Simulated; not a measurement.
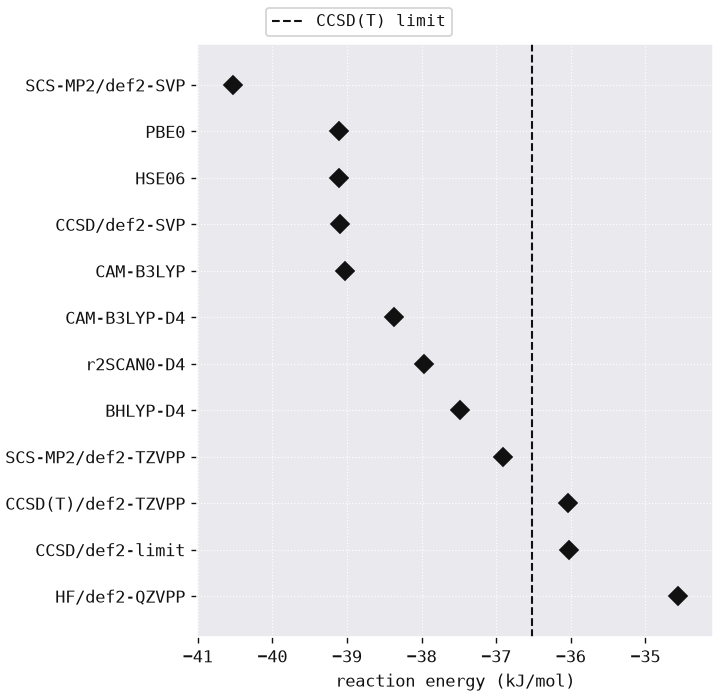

Electronic reaction energy of CBClF₄O (FB(Cl)OC(F)(F)F) + CH₄O (CO) → CH₃BClFO (COB(F)Cl) + CHF₃O (OC(F)(F)F) (SMILES in brackets) at several levels (functionals in def2-TZVPP unless a basis is named), isolated molecules at PBE0-D4 triple-zeta geometries, minima by their frequencies, no zero-point or thermal terms. The line is frozen-core CCSD(T) at the basis limit (MP2 extrapolated from triple and quadruple zeta, plus CCSD(T) less MP2 in a smaller set). No dispersion term is added to PBE0, HSE06 and CAM-B3LYP. The distance of SCS-MP2/def2-SVP, CCSD/def2-SVP, SCS-MP2/def2-TZVPP and CCSD(T)/def2-TZVPP to the limit includes basis error.

### What do zero-point energy and temperature add?

Zero-point change 2.0 kJ/mol; at 298.15 K and 1 bar the CCSD(T) limit plus thermal terms gives an enthalpy of reaction of −35.3 and a free energy of −40.9 kJ/mol (harmonic PBE0-D4 modes, ideal gas).

### What range do the values span, the line included?

From −40.5 kJ/mol (SCS-MP2/def2-SVP) to −34.6 kJ/mol (HF/def2-QZVPP).

Caveats: one conformer of each flexible molecule.
